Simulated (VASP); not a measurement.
# LaSi3Ru with r2SCAN: from relaxation to properties, part 2 of 6

Aim: relax LaSi3Ru with r2SCAN, compute its properties on that cell and hold them against experiment. The start is a computed cell from the Materials Project.

VASP 6.6.1; r2SCAN; plane waves and PAW (La, Si, Ru_pv).

Still holding for the runs below: This run has no spin polarisation. Its electron count is odd, so without a moment it is a metal by construction. The k-mesh is coarse for a metal.

So far. Step 2 (Full relaxation (r2SCAN)): It ends with a largest force of 0.007 eV/Å and a pressure of -0.04 GPa.

### Step 3. Density, ELF and potential (r2SCAN)

A single point on the relaxed cell gives a clean self-consistent state, with density, ELF and potential written out.

INCAR

```
SYSTEM = LaSi3Ru
PREC = Accurate
ENCUT = 400
EDIFF = 1E-06
NELM = 100
ISMEAR = 0
SIGMA = 0.05
LREAL = .FALSE.
ALGO = Normal
METAGGA = R2SCAN
LASPH = .TRUE.
NBANDS = 24
LORBIT = 11
LWAVE = .FALSE.
LCHARG = .TRUE.
ISIF = 2
LELF = .TRUE.
LVHAR = .TRUE.
```

POSCAR

```
LaSi3Ru
1.0
    0.0000000000     -4.2525740404      0.0000000000
   -4.2525740404      0.0000000000      0.0000000000
    2.1262870202     -2.1262870202     -5.0089520901
La Si Ru
1 3 1
Direct
    0.9978202898      0.0021797102      0.0043594203
    0.4187652921      0.5812347079      0.1624694159
    0.2609087486      0.2390912514      0.4781825028
    0.7609087486      0.7390912514      0.4781825028
    0.6555979108      0.3444020892      0.6888041783
```

KPOINTS

```
Automatic mesh
0
Gamma
6 6 6
0 0 0
```

Potentials, in the order of the species: La, Si and Ru_pv (PBE family, release 64).

On the command line:

```console
$ mpirun -np 4 vasp_std
```

The log of the run:

```text
[banner, memory and clock lines left out]
running    4 mpi-ranks, on    1 nodes
 distrk:  each k-point on    4 cores,    1 groups
 distr:  one band on    1 cores,    4 groups

 POSCAR found type information on POSCAR LaSiRu
 POSCAR found :  3 types and       5 ions
 [... a notice as in an earlier step ...]

 LDA part: xc-table for (None), standard interpolation
 POSCAR, INCAR and KPOINTS ok, starting setup
 FFT: planning ... GRIDC
 FFT: planning ... GRID_SOFT
 FFT: planning ... GRID
 WAVECAR not read
 entering main loop
       N       E                     dE             d eps       ncg     rms          rms(c)
DAV:   1     0.195564872580E+03    0.19556E+03   -0.14797E+04  1816   0.160E+03
DAV:   2    -0.547580890735E+02   -0.25032E+03   -0.24193E+03  1616   0.332E+02
DAV:   3    -0.927777658882E+02   -0.38020E+02   -0.37032E+02  2304   0.119E+02
DAV:   4    -0.950878301290E+02   -0.23101E+01   -0.22929E+01  2424   0.347E+01
DAV:   5    -0.951974197982E+02   -0.10959E+00   -0.10951E+00  2144   0.598E+00    0.180E+01
DAV:   6    -0.855949809835E+02    0.96024E+01   -0.13640E+01  2064   0.271E+01    0.612E+00
DAV:   7    -0.851566936889E+02    0.43829E+00   -0.48905E+00  2416   0.170E+01    0.509E+00
DAV:   8    -0.851492589044E+02    0.74348E-02   -0.42773E-01  2272   0.503E+00    0.202E+00
DAV:   9    -0.851531490307E+02   -0.38901E-02   -0.17491E-01  2200   0.299E+00    0.830E-01
DAV:  10    -0.851525356442E+02    0.61339E-03   -0.32204E-02  2464   0.155E+00    0.169E-01
DAV:  11    -0.851530317268E+02   -0.49608E-03   -0.20159E-03  2320   0.264E-01    0.822E-02
DAV:  12    -0.851534549976E+02   -0.42327E-03   -0.23175E-03  2320   0.303E-01    0.640E-02
DAV:  13    -0.851532348744E+02    0.22012E-03   -0.71812E-04  2240   0.231E-01    0.347E-02
DAV:  14    -0.851532373642E+02   -0.24897E-05   -0.63445E-05  2056   0.506E-02    0.857E-03
DAV:  15    -0.851532380392E+02   -0.67497E-06   -0.85106E-06  2528   0.262E-02
   1 F= -.85153238E+02 E0= -.85152199E+02  d E =-.207855E-02
```

Run time: 40 s. Hardware: 4 MPI ranks of Intel Xeon Platinum 8488C (Sapphire Rapids), shared host; peak memory 0.61 GiB.

Parts of OUTCAR (step 3):

```text
  LATTYP: Found a body centered tetragonal cell.
 ALAT       =     4.2525740404
 C/A-ratio  =     2.3557271631

The static configuration has the point symmetry C_4v.

 Found     30 irreducible k-points:

   ENCUT  =  400.0 eV  29.40 Ry    5.42 a.u.   6.93  6.93  9.53*2*pi/ulx,y,z

   NELECT =      37.0000    total number of electrons

 E-fermi :   9.4597

 k-point     1 :       0.0000    0.0000    0.0000
  band No.  band energies     occupation
    ...
     14       6.6028      2.00000
     15       7.4404      2.00000
     16       7.6846      2.00000
     17       8.6931      2.00000
     18       8.6931      2.00000
     19      10.0752      0.00000
     20      10.0752      0.00000
     21      11.4432      0.00000
     22      12.1505      0.00000
     23      12.3023      0.00000
    ...

 k-point     2 :       0.1667    0.0000    0.0000
  band No.  band energies     occupation
    ...
     15       7.2457      2.00000
     16       7.6082      2.00000
     17       8.6796      2.00000
     18       8.7204      2.00000
     19       9.4751      0.66461
     20       9.6464      0.00000
     21      11.4996      0.00000
     22      12.2185      0.00000
     23      12.4030      0.00000
     24      12.4921      0.00000

  Total       -0.0244438     -0.0244438     -0.0358550      0.0000000      0.0000000      0.0000000
  in kB       -0.4323431     -0.4323431     -0.6341764      0.0000000      0.0000000      0.0000000
  external PRESSURE =      -0.4996209 kB  Pullay stress =       0.0000000 kB

  energy-cutoff  :      400.00
  volume of cell :       90.58
      direct lattice vectors                 reciprocal lattice vectors
     0.000000000 -4.252574040  0.000000000     0.000000000 -0.235151696  0.099821278
    -4.252574040  0.000000000  0.000000000    -0.235151696  0.000000000 -0.099821278
     2.126287020 -2.126287020 -5.008952090     0.000000000  0.000000000 -0.199642556

 POSITION                                       TOTAL-FORCE (eV/Angst)
 -----------------------------------------------------------------------------------
     -0.00000     -4.25257     -0.02184         0.000000     -0.000000      0.003001
     -2.12629     -2.12629     -0.81380        -0.000000      0.000000      0.005417
      0.00000     -2.12629     -2.39519        -0.000000      0.000000     -0.006186
     -2.12629     -4.25257     -2.39519        -0.000000      0.000000     -0.006186
     -0.00000     -4.25257     -3.45019         0.000000     -0.000000      0.003954
 -----------------------------------------------------------------------------------
    total drift:                               -0.000532      0.000532      0.004163

  FREE ENERGIE OF THE ION-ELECTRON SYSTEM (eV)
  ---------------------------------------------------
  free  energy   TOTEN  =       -85.1532380392 eV

  energy  without entropy=      -85.1511594916  energy(sigma->0) =      -85.15219877

[... 4 parts as in an earlier step ...]

[... 7 further parts left out ...]
```

Numbers from this step:

- SCF cycles: 15
- free energy (TOTEN): -85.1532 eV
- energy at zero smearing: -85.1522 eV
- pressure: -0.04996 GPa

Valence electrons inside each PAW sphere by angular momentum. Sphere charges, by row:

```csv
atom,s (e),p (e),d (e),f (e),tot (e)
La1,1.989,5.681,0.749,0.144,8.563
Si2,0.785,0.876,0,0,1.66
Si3,0.773,0.843,0,0,1.616
Si4,0.773,0.843,0,0,1.616
Ru5,0.385,6.309,6.244,0,12.94
```

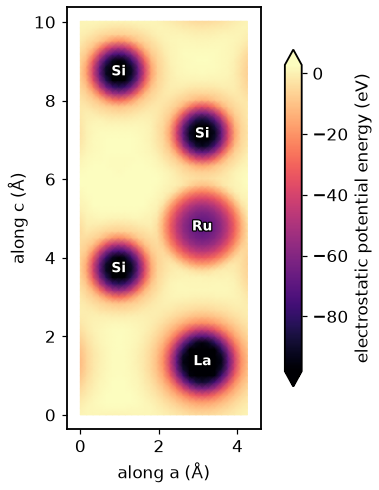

Electrostatic potential energy in the ac plane of the conventional cell at fractional y = 0.000, with atoms of La and Si and Ru within 0.2 Å of it. With pseudopotentials it is smooth inside the atoms' cores, unlike the true potential. The map starts off the cell's origin, so that atoms lie inside it.

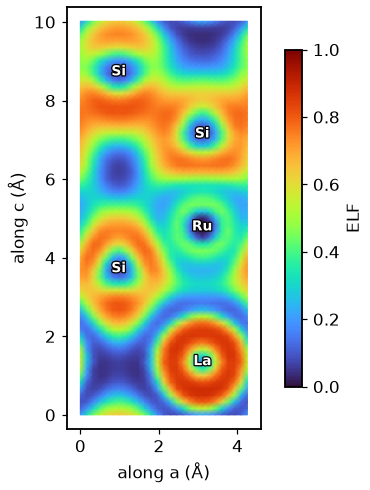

ELF in the ac plane of the conventional cell at fractional y = 0.000, with atoms of La and Si and Ru within 0.2 Å of it. It is the smooth field of the valence electrons, not physical close to the nuclei. The map starts off the cell's origin, so that atoms lie inside it.

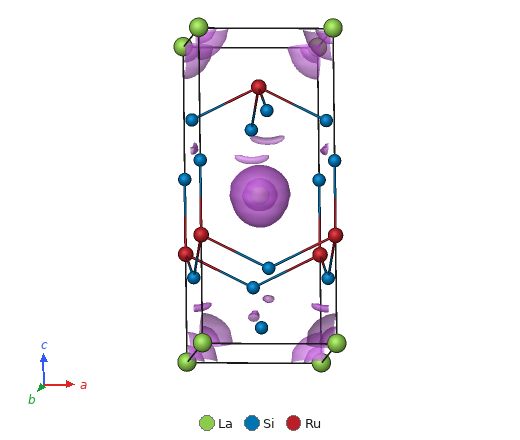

Surface of ELF = 0.8.

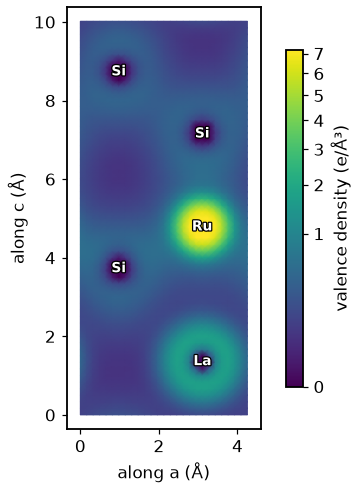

Valence density in the ac plane of the conventional cell at fractional y = 0.000, with atoms of La and Si and Ru within 0.2 Å of it. It is the smooth field of the valence electrons, not physical close to the nuclei. The map starts off the cell's origin, so that atoms lie inside it. The colour scale is stretched toward low values.

In this run the pressure is -0.05 GPa, small enough to go on.

### Step 4. Band structure (r2SCAN)

Levels along the symmetry lines show where the bands peak and cross; KPOINTS_OPT computes them in the converged potential.

Changes to INCAR since step 3:

```diff
@@ -11,8 +11,6 @@
 LASPH = .TRUE.
-NBANDS = 24
+NBANDS = 33
 LORBIT = 11
 LWAVE = .FALSE.
-LCHARG = .TRUE.
-ISIF = 2
-LELF = .TRUE.
-LVHAR = .TRUE.
+LCHARG = .FALSE.
+KPAR = 4
```

POSCAR is that of step 3.

KPOINTS is that of step 3.

KPOINTS_OPT

```
Line mode
16
Line-mode
Reciprocal
  0.00000000   0.00000000   0.00000000 GAMMA
  0.50000000  -0.50000000   0.50000000 X

  0.50000000  -0.50000000   0.50000000 X
  0.59009901  -0.40990099   0.50000000 Y

  0.59009901  -0.40990099   0.50000000 Y
  0.59009901   0.00000000   0.29504951 S

  0.59009901   0.00000000   0.29504951 S
  0.00000000   0.00000000   0.00000000 GAMMA

  0.00000000   0.00000000   0.00000000 GAMMA
  0.00000000   0.00000000  -0.50000000 Z

  0.00000000   0.00000000  -0.50000000 Z
  0.40990099   0.00000000  -0.29504951 S1

  0.40990099   0.00000000  -0.29504951 S1
  0.50000000   0.00000000   0.00000000 N

  0.50000000   0.00000000   0.00000000 N
  0.50000000  -0.50000000   0.25000000 P

  0.50000000  -0.50000000   0.25000000 P
  0.40990099  -0.40990099  -0.09009901 Y1

  0.40990099  -0.40990099  -0.09009901 Y1
  0.00000000   0.00000000  -0.50000000 Z

  0.50000000  -0.50000000   0.50000000 X
  0.50000000  -0.50000000   0.25000000 P
```

On the command line:

```console
$ mpirun -np 4 vasp_std
```

The log of the run:

```text
[banner, memory and clock lines left out]
running    4 mpi-ranks, on    1 nodes
 distrk:  each k-point on    1 cores,    4 groups
 distr:  one band on    1 cores,    1 groups

 POSCAR found type information on POSCAR LaSiRu
 POSCAR found :  3 types and       5 ions
 [... a notice as in an earlier step ...]

 LDA part: xc-table for (None), standard interpolation
 POSCAR, INCAR and KPOINTS ok, starting setup
 FFT: planning ... GRIDC
 FFT: planning ... GRID_SOFT
 FFT: planning ... GRID
 WAVECAR not read
 entering main loop
       N       E                     dE             d eps       ncg     rms          rms(c)
DAV:   1     0.174623347103E+03    0.17462E+03   -0.14488E+04  2532   0.119E+03
DAV:   2    -0.702655544679E+02   -0.24489E+03   -0.21878E+03  2120   0.264E+02
DAV:   3    -0.934128788136E+02   -0.23147E+02   -0.21708E+02  2463   0.838E+01
DAV:   4    -0.951749496138E+02   -0.17621E+01   -0.17492E+01  3616   0.211E+01
DAV:   5    -0.952059647258E+02   -0.31015E-01   -0.30979E-01  2696   0.226E+00    0.180E+01
DAV:   6    -0.856198585969E+02    0.95861E+01   -0.99161E+00  2832   0.196E+01    0.612E+00
DAV:   7    -0.851686689216E+02    0.45119E+00   -0.32991E+00  3200   0.117E+01    0.514E+00
DAV:   8    -0.851435940268E+02    0.25075E-01   -0.34775E-01  2744   0.349E+00    0.195E+00
DAV:   9    -0.851521281488E+02   -0.85341E-02   -0.10067E-01  3048   0.179E+00    0.700E-01
DAV:  10    -0.851525444830E+02   -0.41633E-03   -0.15748E-02  3192   0.745E-01    0.177E-01
DAV:  11    -0.851530383081E+02   -0.49383E-03   -0.13574E-03  3392   0.184E-01    0.101E-01
DAV:  12    -0.851532368762E+02   -0.19857E-03   -0.52803E-04  3272   0.121E-01    0.423E-02
DAV:  13    -0.851532364834E+02    0.39283E-06   -0.10314E-04  3192   0.564E-02    0.108E-02
DAV:  14    -0.851532379831E+02   -0.14998E-05   -0.11050E-05  3456   0.153E-02    0.428E-03
DAV:  15    -0.851532378892E+02    0.93894E-07   -0.26325E-06  2098   0.764E-03
   1 F= -.85153238E+02 E0= -.85152199E+02  d E =-.207859E-02
 Start KPOINTS_OPT (optional k-point list driver)
k-point batch [1-30\176]
       N       E                     dE             ncg
DAV:   1     0.297834872267E+04   -0.21543E+05     2508
DAV:   2    -0.451839645874E+04   -0.74967E+04     2055
DAV:   3    -0.522305786105E+04   -0.70466E+03     2474
DAV:   4    -0.527054033027E+04   -0.47482E+02     3495
DAV:   5    -0.527168174530E+04   -0.11414E+01     2760
DAV:   6    -0.527175154705E+04   -0.69802E-01     3552
DAV:   7    -0.527175288416E+04   -0.13371E-02     2824
DAV:   8    -0.527175293782E+04   -0.53656E-04     3344
DAV:   9    -0.527175293992E+04   -0.21056E-05     1872
DAV:  10    -0.527175294005E+04   -0.12080E-06     1744
[...]
k-point batch [151-176\176]
       N       E                     dE             ncg
DAV:   1     0.605422360436E+04   -0.21461E+05     2196
DAV:   2    -0.135044098521E+03   -0.61893E+04     1789
DAV:   3    -0.738281846520E+03   -0.60324E+03     2230
DAV:   4    -0.778521736035E+03   -0.40240E+02     3072
DAV:   5    -0.779494347127E+03   -0.97261E+00     2312
DAV:   6    -0.779555923134E+03   -0.61576E-01     3136
DAV:   7    -0.779557372765E+03   -0.14496E-02     2432
DAV:   8    -0.779557440473E+03   -0.67708E-04     3048
DAV:   9    -0.779557443399E+03   -0.29255E-05     1640
DAV:  10    -0.779557443556E+03   -0.15772E-06     1512
```

Elapsed: 2.7 min, on 4 MPI ranks; peak memory 0.98 GiB; 11 min of CPU time.

From OUTCAR (step 4):

```text
The static configuration has the point symmetry C_4v.

 Found     30 irreducible k-points:

   k-points           NKPTS =     30   k-points in BZ     NKDIM =     30   number of bands    NBANDS=     33

   NELECT =      37.0000    total number of electrons

 E-fermi :   9.4597

 k-point     1 :       0.0000    0.0000    0.0000
  band No.  band energies     occupation
    ...
     14       6.6028      2.00000
     15       7.4401      2.00000
     16       7.6845      2.00000
     17       8.6929      2.00000
     18       8.6929      2.00000
     19      10.0753      0.00000
     20      10.0753      0.00000
     21      11.4432      0.00000
     22      12.1504      0.00000
     23      12.3024      0.00000
    ...

 k-point     2 :       0.1667    0.0000    0.0000
  band No.  band energies     occupation
    ...
     15       7.2457      2.00000
     16       7.6080      2.00000
     17       8.6794      2.00000
     18       8.7203      2.00000
     19       9.4750      0.66433
     20       9.6464      0.00000
     21      11.4996      0.00000
     22      12.2185      0.00000
     23      12.4031      0.00000
     24      12.4909      0.00000
    ...

  Total       -0.0141220     -0.0141220     -0.0250165      0.0000000      0.0000000      0.0000000
  in kB       -0.2497783     -0.2497783     -0.4424727      0.0000000      0.0000000      0.0000000
  external PRESSURE =      -0.3140098 kB  Pullay stress =       0.0000000 kB

 POSITION                                       TOTAL-FORCE (eV/Angst)
 -----------------------------------------------------------------------------------
     -0.00000     -4.25257     -0.02184        -0.000000      0.000000      0.003373
     -2.12629     -2.12629     -0.81380         0.000000     -0.000000      0.005332
      0.00000     -2.12629     -2.39519         0.000000      0.000000     -0.006542
     -2.12629     -4.25257     -2.39519        -0.000000     -0.000000     -0.006542
     -0.00000     -4.25257     -3.45019        -0.000000      0.000000      0.004379
 -----------------------------------------------------------------------------------
    total drift:                               -0.000537      0.000537      0.005528

  FREE ENERGIE OF THE ION-ELECTRON SYSTEM (eV)
  ---------------------------------------------------
  free  energy   TOTEN  =       -85.1532378892 eV

  energy  without entropy=      -85.1511592991  energy(sigma->0) =      -85.15219859

[... 8 parts as in an earlier step ...]

[... 5 further parts left out ...]
```

Spin-orbit coupling is off here; with elements this heavy it splits and shifts levels by tenths of an eV or more. The cell is typed on its shortest vectors, so the axes of tensors and the coordinates of k-points follow the printed cell and not the standard setting.

Numbers from this step:

```
bands    : 33
pressure : -0.03140 GPa
```

Electronic bands along the path, in eV, zero at the Fermi level; # counts the bands kept:

```csv
point,#9,#10,#11,#12,#13,#14,#15,#16
Γ,-1.78,-0.77,-0.77,0.62,0.62,1.98,2.69,2.84
X,-2.06,-2.05,-1.38,-0.95,2.59,2.64,2.99,3.17
Y,-1.82,-1.59,-1.20,-0.81,2.33,2.70,2.91,3.08
S,-1.95,-1.61,-0.66,0.37,1.48,2.49,2.86,2.92
Γ,-1.78,-0.77,-0.77,0.62,0.62,1.98,2.69,2.84
Z,-1.81,-1.67,0.44,1.30,1.30,2.05,2.17,2.60
S1,-1.95,-1.61,-0.66,0.37,1.48,2.49,2.86,2.92
N,-1.81,-1.53,-0.98,0.04,0.80,2.27,2.74,3.03
P,-1.89,-1.77,-1.77,-1.18,2.18,2.82,2.82,3.16
Y1,-1.82,-1.59,-1.20,-0.81,2.33,2.70,2.91,3.08
Z,-1.81,-1.67,0.44,1.30,1.30,2.05,2.17,2.60
jump to X,-2.06,-2.05,-1.38,-0.95,2.59,2.64,2.99,3.17
P,-1.89,-1.77,-1.77,-1.18,2.18,2.82,2.82,3.16
```

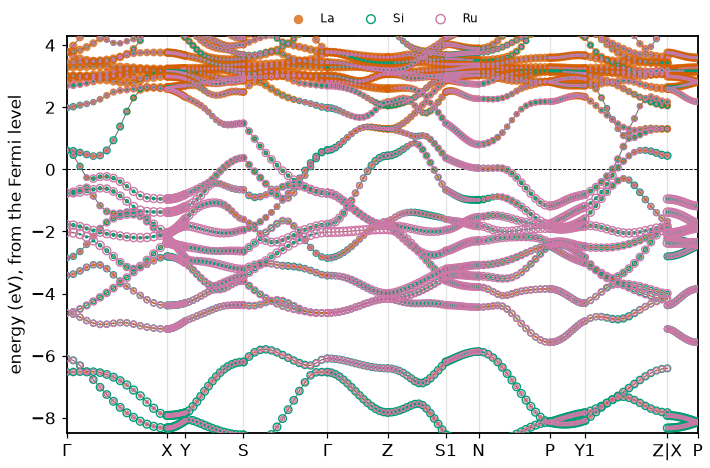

Electronic bands along the path; dots are coloured as in the legend, and their area grows with the weight.

There is no gap at this level.

(Part 2 of 6 ends here.)

[Lines on the potential files, build, host, timing and source positions are cut from VASP's logs without a mark.]

[Logs are printed without paths, hosts, clocks, repeated set-up lines and the standing remarks that a program may print on its own settings, such as how far it seeks lower states.]

[Hosts, paths, dates, database ids (printed as entryN), source tags and the programs' standing remarks are cut or masked in the printed files.]

[A measured line is paired with the nearest computed mode of its activity, which favours agreement.]

[In band tables of VASP the shares of atoms and orbitals are scaled to a sum of 1 inside the atoms' spheres.]
